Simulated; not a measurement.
# Te on Sc(0001): change of the work function, part 2 of 6

Aim: the work function of Sc(0001) at several coverages of Te (hcp site), and the dipole that each adsorbate carries.

Plane-wave DFT, PBE, built-in PAW (the session's first sound run).

So far, work function, upper face (eV): step 2 (the clean slab) 3.59.

### 3. Adsorbate added, k-mesh 4×4×1, coverage 0.111 ML

System of this step: Te/Sc(0001). The cell holds 37 atoms: 36 Sc and 1 Te. Its edges and angles: a = 9.930 Å, b = 9.930 Å, c = 28.375 Å, α = 90.0°, β = 90.0°, γ = 60.0°. Vacuum lies along c.

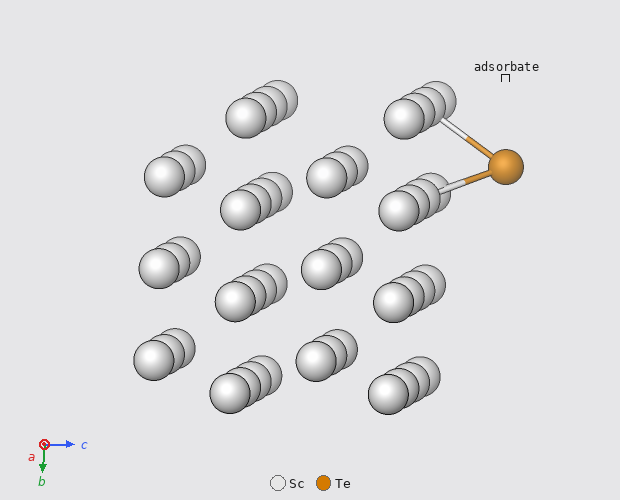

The cell of this step (scandium white, tellurium orange). Bonds to atoms that aren't drawn are left out. Some periodic images of atoms are drawn too.

The clean slab as it ended is repeated in the plane and the adsorbate is set on one face; the cell's size fixes the coverage, and the k-mesh shrinks with it to keep the sampling density about even. Adsorbate and upper layers relax, since the dipole depends on the height.

The input, input.yaml:

```yaml
crystal:
  lattice:
    - [9.93, 0.0, 0.0]
    - [4.965, 8.5996322595, 0.0]
    - [0.0, 0.0, 28.374583645]
  atoms:
    - { symbol: Sc, position: [0.2222222222, 0.2222222222, 0.3171852709] }
    - { symbol: Sc, position: [0.0, 0.0, 0.4101582651] }
    - { symbol: Sc, position: [0.2222222222, 0.2222222222, 0.5024622223] }
    - { symbol: Sc, position: [0.0, 0.0, 0.5908673128] }
    - { symbol: Sc, position: [0.2222222222, 0.5555555556, 0.3171852709] }
    - { symbol: Sc, position: [0.0, 0.3333333333, 0.4101582651] }
    - { symbol: Sc, position: [0.2222222222, 0.5555555556, 0.5024622223] }
    - { symbol: Sc, position: [0.0, 0.3333333333, 0.5908673128] }
    - { symbol: Sc, position: [0.2222222222, 0.8888888889, 0.3171852709] }
    - { symbol: Sc, position: [0.0, 0.6666666667, 0.4101582651] }
    - { symbol: Sc, position: [0.2222222222, 0.8888888889, 0.5024622223] }
    - { symbol: Sc, position: [0.0, 0.6666666667, 0.5908673128] }
    - { symbol: Sc, position: [0.5555555556, 0.2222222222, 0.3171852709] }
    - { symbol: Sc, position: [0.3333333333, 0.0, 0.4101582651] }
    - { symbol: Sc, position: [0.5555555556, 0.2222222222, 0.5024622223] }
    - { symbol: Sc, position: [0.3333333333, 0.0, 0.5908673128] }
    - { symbol: Sc, position: [0.5555555556, 0.5555555556, 0.3171852709] }
    - { symbol: Sc, position: [0.3333333333, 0.3333333333, 0.4101582651] }
    - { symbol: Sc, position: [0.5555555556, 0.5555555556, 0.5024622223] }
    - { symbol: Sc, position: [0.3333333333, 0.3333333333, 0.5908673128] }
    - { symbol: Sc, position: [0.5555555556, 0.8888888889, 0.3171852709] }
    - { symbol: Sc, position: [0.3333333333, 0.6666666667, 0.4101582651] }
    - { symbol: Sc, position: [0.5555555556, 0.8888888889, 0.5024622223] }
    - { symbol: Sc, position: [0.3333333333, 0.6666666667, 0.5908673128] }
    - { symbol: Sc, position: [0.8888888889, 0.2222222222, 0.3171852709] }
    - { symbol: Sc, position: [0.6666666667, 0.0, 0.4101582651] }
    - { symbol: Sc, position: [0.8888888889, 0.2222222222, 0.5024622223] }
    - { symbol: Sc, position: [0.6666666667, 0.0, 0.5908673128] }
    - { symbol: Sc, position: [0.8888888889, 0.5555555556, 0.3171852709] }
    - { symbol: Sc, position: [0.6666666667, 0.3333333333, 0.4101582651] }
    - { symbol: Sc, position: [0.8888888889, 0.5555555556, 0.5024622223] }
    - { symbol: Sc, position: [0.6666666667, 0.3333333333, 0.5908673128] }
    - { symbol: Sc, position: [0.8888888889, 0.8888888889, 0.3171852709] }
    - { symbol: Sc, position: [0.6666666667, 0.6666666667, 0.4101582651] }
    - { symbol: Sc, position: [0.8888888889, 0.8888888889, 0.5024622223] }
    - { symbol: Sc, position: [0.6666666667, 0.6666666667, 0.5908673128] }
    - { symbol: Te, position: [0.2222222222, 0.2222222222, 0.6828147291] }
kpoints:
  mp_grid: { grid: [4, 4, 1] }
hamiltonian:
  xc: pbe
scf:
  occupations: { method: fermi_dirac, width: 0.1 }
  convergence: { dr2_threshold: 1.0e-08 }
efield:
  axis: 3
  dipole_correction: true
  ramp_position: 0.97
  ramp_width: 0.06
relax:
  f_tol: 0.02
  max_steps: 60
  constraints:
    - { sites: [0, 1, 4, 5, 8, 9, 12, 13, 16, 17, 20, 21, 24, 25, 28, 29, 32, 33] }
output:
  bader: true
  write_potential: true
  write_density: true
  volumetric_format: npy
```

Launch:

```sh
dft run input.yaml --threads 4 --pin off --max-ram 12288MiB --backend cpu --events-out ev --progress --plain --runs-dir out
```

Numbers of over 12 decimals in the logs are rounded to 6 here.

The log of the run:

```text
[...]
Crystal: 37 atoms, lattice volume = 2423.029 Å³
Basis set: ecut = 420 eV, 47459 PW (Γ), exchange–correlation on 144×144×384 points (8 copies of the dense FFT grid, shifted against one another)
Bands: 248, of which v1, the nominal top of the filled ones, is band 206 counted from 1 (205 counted from 0)
Symmetry: 6 space group operations
[...]
k-points: 4 of 16 (time reversal used)
[...]
SCF iter   1: F=—  HF=-83859.398825 eV  |F-HF|=—  |Δ(HF+E_count)|=         —  Δρ=3.01e-3  dr2=2.39e0  ethr=1.77e-3  p=-0.217 e·Å  D=-1.62e-2 V/Å  ΔV_dip=0.46 eV  dr2_dipole=4.02e-1  V_vac-E_F(+/−)=3.99/3.53 eV  ⟨swp⟩=13.0  Hψ=5847  notcnv=0
[...]
SCF iter  11: F=-83859.333518 eV  HF=-83859.333518 eV  |F-HF|=1.72e-9  |Δ(HF+E_count)|=   1.95e-8  Δρ=1.96e-7  dr2=2.61e-9  ethr=2.43e-12  p=-0.251 e·Å  D=-1.87e-2 V/Å  ΔV_dip=0.53 eV  dr2_dipole=7.78e-11  V_vac-E_F(+/−)=4.18/3.65 eV  ⟨swp⟩=9.5  Hψ=5848  notcnv=0
SCF 1 converged in 11 iterations: F = -83859.333518 eV  dr2 = 2.61e-9
[...]
relax step   1: F+E_penalty+E_count = -83859.33351811 eV  Δ(F+E_penalty+E_count) = +0.000e0 eV  max|allowed force component| = 1.944e0 eV/Å  Δτ_max = 0.0000 Å  (11 SCF iters, accepted)
[...]
SCF iter  10: F=-83859.737296 eV  HF=-83859.737296 eV  |F-HF|=5.09e-9  |Δ(HF+E_count)|=   4.22e-8  Δρ=2.20e-7  dr2=3.11e-9  ethr=2.43e-12  p=-0.173 e·Å  D=-1.29e-2 V/Å  ΔV_dip=0.37 eV  dr2_dipole=8.79e-12  V_vac-E_F(+/−)=4.01/3.65 eV  ⟨swp⟩=20.0  Hψ=9760  notcnv=0
SCF 2 converged in 10 iterations: F = -83859.737296 eV  dr2 = 3.11e-9
relax step   2: F+E_penalty+E_count = -83859.73729568 eV  Δ(F+E_penalty+E_count) = -4.038e-1 eV  max|allowed force component| = 1.018e0 eV/Å  Δτ_max = 0.1949 Å  (10 SCF iters, accepted)
SCF iter   1: F=—  HF=-83859.849621 eV  |F-HF|=—  |Δ(HF+E_count)|=         —  Δρ=1.71e-3  dr2=4.16e-1  ethr=7.23e-4  p=-0.173 e·Å  D=-1.29e-2 V/Å  ΔV_dip=0.37 eV  dr2_dipole=3.44e-2  V_vac-E_F(+/−)=4.02/3.65 eV  ⟨swp⟩=4.0  Hψ=1680  notcnv=0
[...]
SCF iter  10: F=-83859.816612 eV  HF=-83859.816612 eV  |F-HF|=6.94e-9  |Δ(HF+E_count)|=   3.18e-8  Δρ=2.00e-7  dr2=2.68e-9  ethr=2.43e-12  p=-0.114 e·Å  D=-8.52e-3 V/Å  ΔV_dip=0.24 eV  dr2_dipole=1.82e-11  V_vac-E_F(+/−)=3.89/3.65 eV  ⟨swp⟩=11.2  Hψ=8186  notcnv=0
SCF 3 converged in 10 iterations: F = -83859.816612 eV  dr2 = 2.68e-9
relax step   3: F+E_penalty+E_count = -83859.81661225 eV  Δ(F+E_penalty+E_count) = -7.932e-2 eV  max|allowed force component| = 4.102e-1 eV/Å  Δτ_max = 0.1948 Å  (10 SCF iters, accepted)
[...]
relax step   4: F+E_penalty+E_count = -83859.83117231 eV  Δ(F+E_penalty+E_count) = -1.456e-2 eV  max|allowed force component| = 8.372e-2 eV/Å  Δτ_max = 0.0557 Å  (10 SCF iters, accepted)
SCF iter   1: F=—  HF=-83859.834349 eV  |F-HF|=—  |Δ(HF+E_count)|=         —  Δρ=4.56e-4  dr2=5.24e-2  ethr=1.28e-4  p=-0.125 e·Å  D=-9.35e-3 V/Å  ΔV_dip=0.27 eV  dr2_dipole=6.22e-4  V_vac-E_F(+/−)=3.91/3.64 eV  ⟨swp⟩=2.0  Hψ=1530  notcnv=0
[...]
SCF iter   9: F=-83859.832588 eV  HF=-83859.832588 eV  |F-HF|=5.75e-9  |Δ(HF+E_count)|=   2.21e-8  Δρ=1.61e-7  dr2=1.37e-9  ethr=2.43e-12  p=-0.123 e·Å  D=-9.22e-3 V/Å  ΔV_dip=0.26 eV  dr2_dipole=5.47e-12  V_vac-E_F(+/−)=3.91/3.65 eV  ⟨swp⟩=10.5  Hψ=7094  notcnv=0
SCF 5 converged in 9 iterations: F = -83859.832588 eV  dr2 = 1.37e-9
relax step   5: F+E_penalty+E_count = -83859.83258783 eV  Δ(F+E_penalty+E_count) = -1.416e-3 eV  max|allowed force component| = 4.438e-3 eV/Å  Δτ_max = 0.0166 Å  (9 SCF iters, accepted)
NSCF: frozen V_eff on 4 k-points
the band table was solved once a step of the walk had ended and its energy, with any forces and stress, was formed, with the checks that follow a solve (3424 applications of the Hamiltonian). They found nothing against the state; the energy, forces and stress were not computed again (output.eigenvalues in the input reference)
[...]
SCF converged after 9 iterations
Free energy (F): -83859.832588 eV
[...]
Internal energy: -83857.080022 eV  (E = F + TS)
E sigma→0 (E₀):  -83858.456305 eV
Entropy (-TS):   -2.752566 eV (-74.394 meV/atom)
Fermi energy:    1.313865 eV
Dipole field:    D = -0.009215 V/Å  (p = -0.123390 e·Å, saw-weighted, corrected)
Work function:   Φ+ = 3.9091 eV   Φ− = 3.6476 eV
[...]
--- Forces (eV/Å), atoms counted from 1 ---
  atom   1  Sc     0.00000000    -0.00000000     0.25535798
  atom   2  Sc     0.00497998     0.00287519    -0.22541768
  atom   3  Sc    -0.00000000     0.00000000     0.00044993
  atom   4  Sc    -0.00217472    -0.00125557    -0.00052476
  atom   5  Sc    -0.00214633    -0.00076883     0.24253963
  atom   6  Sc    -0.01741352     0.01005370    -0.27357651
  atom   7  Sc     0.00322948     0.00266209     0.00215838
  atom   8  Sc    -0.00384369     0.00221916    -0.00230546
  atom   9  Sc    -0.00040734     0.00224319     0.24253963
  atom  10  Sc    -0.00000000    -0.00575039    -0.22541768
  atom  11  Sc    -0.00069070    -0.00412786     0.00215838
  atom  12  Sc     0.00000000     0.00251115    -0.00052476
  atom  13  Sc    -0.00173899    -0.00147436     0.24253963
  atom  14  Sc    -0.00000000    -0.02010741    -0.27357651
  atom  15  Sc     0.00392018     0.00146576     0.00215838
  atom  16  Sc    -0.00000000    -0.00443831    -0.00230546
  atom  17  Sc     0.00000000    -0.00000000     0.24523703
  atom  18  Sc     0.01741352     0.01005370    -0.27357651
  atom  19  Sc    -0.00000000    -0.00000000     0.00227476
  atom  20  Sc     0.00384369     0.00221916    -0.00230546
  atom  21  Sc     0.00040734     0.00224319     0.24253963
  atom  22  Sc    -0.01384209     0.00799174    -0.23253487
  atom  23  Sc     0.00069070    -0.00412786     0.00215838
  atom  24  Sc     0.00122115    -0.00070503    -0.00422911
  atom  25  Sc     0.00173899    -0.00147436     0.24253963
  atom  26  Sc    -0.00497998     0.00287519    -0.22541768
  atom  27  Sc    -0.00392018     0.00146576     0.00215838
  atom  28  Sc     0.00217472    -0.00125557    -0.00052476
  atom  29  Sc     0.00214633    -0.00076883     0.24253963
  atom  30  Sc    -0.00000000    -0.01598347    -0.23253487
  atom  31  Sc    -0.00322948     0.00266209     0.00215838
  atom  32  Sc    -0.00000000     0.00141006    -0.00422911
  atom  33  Sc     0.00000000    -0.00000000     0.23958327
  atom  34  Sc     0.01384209     0.00799174    -0.23253487
  atom  35  Sc     0.00000000    -0.00000000     0.00295806
  atom  36  Sc    -0.00122115    -0.00070503    -0.00422911
  atom  37  Te     0.00000000    -0.00000000     0.00173992
  max |Σ_I F_I| component: 2.39e-5 eV/Å
--- Band table (eV) ---
  k-point 0: bands = [... 202 lower, 1.2271, 1.2350, 1.2915, 1.2915, 1.3008, 1.3750, 1.3761, 1.3761, ... 38 higher]
  k-point 1: bands = [... 202 lower, 1.2172, 1.2726, 1.2841, 1.2846, 1.3241, 1.3401, 1.3503, 1.3918, ... 38 higher]
  k-point 2: bands = [... 202 lower, 1.2634, 1.2645, 1.2714, 1.2729, 1.2972, 1.3477, 1.3650, 1.3674, ... 38 higher]
  k-point 3: bands = [... 202 lower, 1.2251, 1.2372, 1.2678, 1.2739, 1.3124, 1.3177, 1.3335, 1.3904, ... 38 higher]
--- Relaxed structure (5 steps of the walk, 5 accepted, 0 SCFs on fresh bases) ---
  F+E_penalty+E_count = -83859.83258783 eV   max|allowed force component| = 4.438e-3 eV/Å
  atoms:
    - { symbol: Sc, position: [0.222222, 0.222222, 0.317185] }
[...]
- { symbol: Sc, position: [0.222222, 0.222222, 0.500802] }
    - { symbol: Sc, position: [-0.00174644, -0.00174644, 0.591075] }
    - { symbol: Sc, position: [0.222222, 0.555556, 0.317185] }
    - { symbol: Sc, position: [2.2222196305321518e-11, 0.333333, 0.4101582651] }
    - { symbol: Sc, position: [0.221782, 0.555993, 0.502784] }
    - { symbol: Sc, position: [0.0042349, 0.331216, 0.591428] }
    - { symbol: Sc, position: [0.222222, 0.888889, 0.317185] }
    - { symbol: Sc, position: [-1.1111056519297335e-11, 0.666667, 0.4101582651] }
    - { symbol: Sc, position: [0.221782, 0.888892, 0.502784] }
    - { symbol: Sc, position: [-0.00174644, 0.670160, 0.591075] }
    - { symbol: Sc, position: [0.555556, 0.222222, 0.317185] }
    - { symbol: Sc, position: [0.333333, 2.222221030813444e-11, 0.4101582651] }
    - { symbol: Sc, position: [0.555993, 0.221782, 0.502784] }
    - { symbol: Sc, position: [0.331216, 0.0042349, 0.591428] }
    - { symbol: Sc, position: [0.555556, 0.555556, 0.317185] }
    - { symbol: Sc, position: [0.333333, 0.333333, 0.4101582651] }
    - { symbol: Sc, position: [0.555556, 0.555556, 0.502246] }
    - { symbol: Sc, position: [0.331216, 0.331216, 0.591428] }
    - { symbol: Sc, position: [0.555556, 0.888889, 0.317185] }
    - { symbol: Sc, position: [0.333333, 0.666667, 0.4101582651] }
    - { symbol: Sc, position: [0.555993, 0.888892, 0.502784] }
    - { symbol: Sc, position: [0.334359, 0.666154, 0.590060] }
    - { symbol: Sc, position: [0.888889, 0.222222, 0.317185] }
    - { symbol: Sc, position: [0.666667, -1.111112578321126e-11, 0.4101582651] }
    - { symbol: Sc, position: [0.888892, 0.221782, 0.502784] }
    - { symbol: Sc, position: [0.670160, -0.00174644, 0.591075] }
    - { symbol: Sc, position: [0.888889, 0.555556, 0.317185] }
    - { symbol: Sc, position: [0.666667, 0.333333, 0.4101582651] }
    - { symbol: Sc, position: [0.888892, 0.555993, 0.502784] }
    - { symbol: Sc, position: [0.666154, 0.334359, 0.590060] }
    - { symbol: Sc, position: [0.888889, 0.888889, 0.317185] }
    - { symbol: Sc, position: [0.666667, 0.666667, 0.4101582651] }
    - { symbol: Sc, position: [0.888889, 0.888889, 0.502476] }
    - { symbol: Sc, position: [0.666154, 0.666154, 0.590060] }
    - { symbol: Te, position: [0.222222, 0.222222, 0.669330] }
--- Bader charges: 37 sites ---
  site symbol  charge [e]  shift [e] shared [e]
     0     Sc     -0.1159     0.0000    -0.1592
     1     Sc      0.2880     0.0000     0.1207
     2     Sc      0.2507     0.0000     0.0685
     3     Sc     -0.0149     0.0000    -0.0798
     4     Sc     -0.0946     0.0000    -0.1375
     5     Sc      0.2931     0.0000     0.1112
     6     Sc      0.4215     0.0000     0.1526
     7     Sc      0.3970     0.0000     0.3037
     8     Sc     -0.0946     0.0000    -0.1375
     9     Sc      0.2880     0.0000     0.1207
    10     Sc      0.4215     0.0000     0.1526
    11     Sc     -0.0149     0.0000    -0.0798
    12     Sc     -0.0946     0.0000    -0.1376
    13     Sc      0.2931     0.0000     0.1112
    14     Sc      0.4215     0.0000     0.1526
    15     Sc      0.3970     0.0000     0.3037
    16     Sc     -0.0933     0.0000    -0.1399
    17     Sc      0.2931     0.0000     0.1112
    18     Sc      0.4504     0.0000     0.1798
    19     Sc      0.3970     0.0000     0.3037
    20     Sc     -0.0946     0.0000    -0.1375
    21     Sc      0.2715     0.0000     0.0967
    22     Sc      0.4215     0.0000     0.1526
    23     Sc     -0.0524     0.0000    -0.1540
    24     Sc     -0.0946     0.0000    -0.1375
    25     Sc      0.2880     0.0000     0.1207
    26     Sc      0.4215     0.0000     0.1526
    27     Sc     -0.0149     0.0000    -0.0798
    28     Sc     -0.0946     0.0000    -0.1375
    29     Sc      0.2715     0.0000     0.0967
    30     Sc      0.4215     0.0000     0.1526
    31     Sc     -0.0524     0.0000    -0.1540
    32     Sc     -0.1163     0.0000    -0.1595
    33     Sc      0.2715     0.0000     0.0967
    34     Sc      0.4570     0.0000     0.1543
    35     Sc     -0.0524     0.0000    -0.1540
    36     Te     -1.2284     0.0001    -1.2299
  maxima off the nuclei: 29, with 5.1122 electrons
  on the straight line to a nucleus their density falls by 1.4e-5 to 5.4e-3 of itself; PAW files or a low cutoff
  can make one that falls by little (a run on other files and one at a higher cutoff tell): if they did, read the shared
  charge, to which what the maxima have on the atom's side is counted
  estimated error of the sums over rays = 8.6e-4 e
```

Wall time 14 min (4 threads of Arm Neoverse V1, shared host); peak memory 9.8 GiB.

Step by step:

```tsv
step	energy less that of the first step (eV)	largest force component (eV/Å)
1	0.0000	1.9437
2	-0.4038	1.0181
3	-0.4831	0.4102
4	-0.4977	0.0837
5	-0.4991	0.0044
```

Forces are held to the 6 operations that the run works with; a distortion that breaks them can't arise in this run.

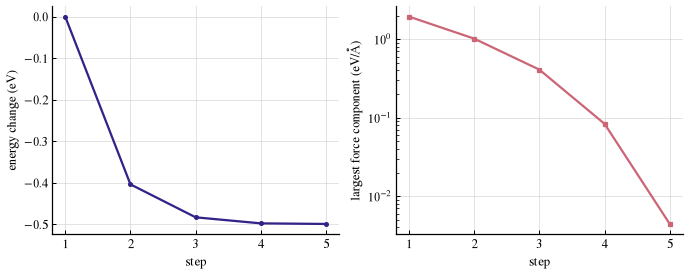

Energy and largest force along the relaxation.

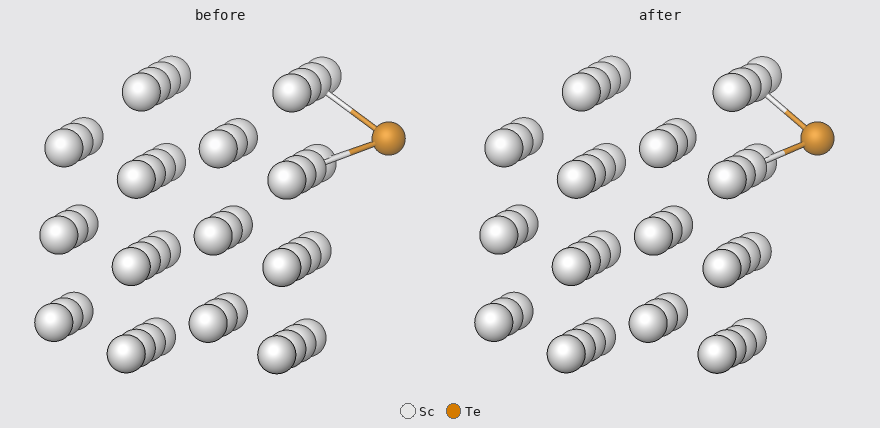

Before and after, at one scale. Bonds to atoms that aren't drawn are left out.

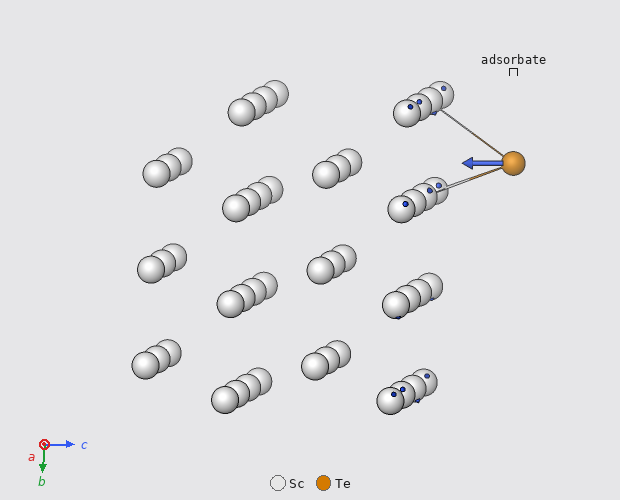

Displacements in the relaxation, exaggerated; the longest in the cell stands for 0.38 Å. Bonds to atoms that aren't drawn are left out. Some periodic images of atoms are drawn too.

The atoms that moved most (Å):

```tsv
atom	dx	dy	dz	length
Te37	0.000	0.000	-0.383	0.383
Sc3	0.000	0.000	-0.047	0.047
Sc16	0.000	0.036	0.016	0.040
Sc20	-0.032	-0.018	0.016	0.040
Sc8	0.032	-0.018	0.016	0.040
Sc28	0.026	-0.015	0.006	0.031
Sc4	-0.026	-0.015	0.006	0.031
Sc12	0.000	0.030	0.006	0.031
```

The relaxed structure:

```xyz
37
Lattice="9.9300 0.0000 0.0000 4.9650 8.5996 0.0000 0.0000 0.0000 28.3746" Properties=species:S:1:pos:R:3
Sc    3.3100    1.9110    9.0000
Sc    0.0000    0.0000   11.6381
Sc    3.3100    1.9110   14.2100
Sc   -0.0260   -0.0150   16.7715
Sc    4.9650    4.7776    9.0000
Sc    1.6550    2.8665   11.6381
Sc    4.9628    4.7813   14.2663
Sc    1.6865    2.8483   16.7815
Sc    6.6200    7.6441    9.0000
Sc    3.3100    5.7331   11.6381
Sc    6.6156    7.6441   14.2663
Sc    3.3100    5.7631   16.7715
Sc    6.6200    1.9110    9.0000
Sc    3.3100    0.0000   11.6381
Sc    6.6222    1.9072   14.2663
Sc    3.3100    0.0364   16.7815
Sc    8.2750    4.7776    9.0000
Sc    4.9650    2.8665   11.6381
Sc    8.2750    4.7776   14.2510
Sc    4.9335    2.8483   16.7815
Sc    9.9300    7.6441    9.0000
Sc    6.6200    5.7331   11.6381
Sc    9.9344    7.6441   14.2663
Sc    6.6276    5.7287   16.7427
Sc    9.9300    1.9110    9.0000
Sc    6.6200    0.0000   11.6381
Sc    9.9278    1.9072   14.2663
Sc    6.6460   -0.0150   16.7715
Sc   11.5850    4.7776    9.0000
Sc    8.2750    2.8665   11.6381
Sc   11.5872    4.7813   14.2663
Sc    8.2750    2.8754   16.7427
Sc   13.2400    7.6441    9.0000
Sc    9.9300    5.7331   11.6381
Sc   13.2400    7.6441   14.2576
Sc    9.9224    5.7287   16.7427
Te    3.3100    1.9110   18.9920
```

This step gave:

```yaml
energy_at_zero_smearing: -83858.4563 eV
work_function_upper_face: 3.909 eV
work_function_lower_face: 3.648 eV
dipole_along_the_normal: -0.1234 e·Å
step_between_the_vacuum_levels: 0.2615 eV
```

Running mean over 2.638 Å of the planar mean; the ramp of the sawtooth is left out. Electron's electrostatic potential energy less the Fermi level against z:

```tsv
z (Å)	electron's electrostatic potential energy less the Fermi level (eV)
4	3.64
6	3.39
8	-3.48
10	-5.26
12	-5.24
14	-5.20
16	-5.76
18	-2.44
20	3.27
22	3.90
24	3.91
```

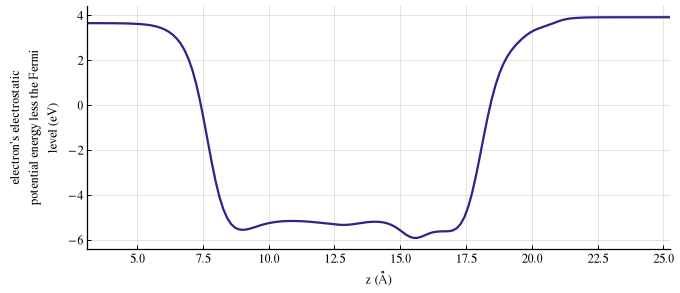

Electron's electrostatic potential energy less the Fermi level, plotted against z.

The relaxation took 5 steps and lowered the energy by 0.50 eV; the largest force on the free atoms ends at 0.0044 eV/Å.

The covered face has 3.91 eV, +0.32 eV against the clean one; the bare back face has moved by +0.00 eV, a measure of how thin the slab is.

[end of part 2 of 6]

[Logs are printed without paths, hosts, clocks, repeated set-up lines and the standing remarks that a program may print on its own settings, such as how far it seeks lower states.]

[Hosts, paths, dates, database ids (printed as entryN), source tags and the programs' standing remarks are cut or masked in the printed files.]

[Maps of the electrostatic potential energy from the program leave out the sawtooth potential of an applied field or a dipole correction, so their vacuum need not be flat; planar profiles and work functions include it.]
